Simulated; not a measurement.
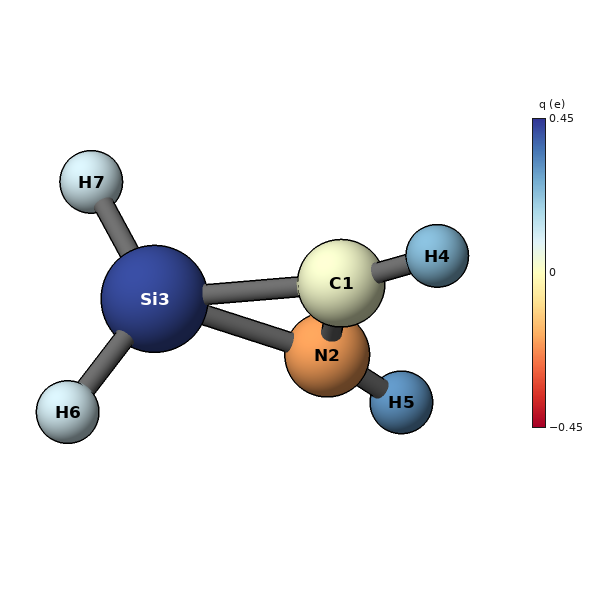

Atoms are coloured by their Mulliken charges. State: charge +1, singlet. Computed geometry: PBE0-D4/def2-TZVP optimisation. No frequency run is at hand to confirm it as a minimum. Level of theory: RKS PBE0-D4/def2-TZVP.

List the Mulliken charges.

```
atom  value (e)
  C1       0.02
  N2      −0.20
 Si3       0.42
  H4       0.24
  H5       0.30
  H6       0.11
  H7       0.11
```

Mulliken values depend strongly on the basis set and can even reverse the polarity of a bond.

Cost: the PBE0-D4/def2-TZVP run behind this (7 atoms in its input) needed 11 s on 2 threads of Arm Neoverse V2. The host was shared, so the time is rough. The program was a development build.
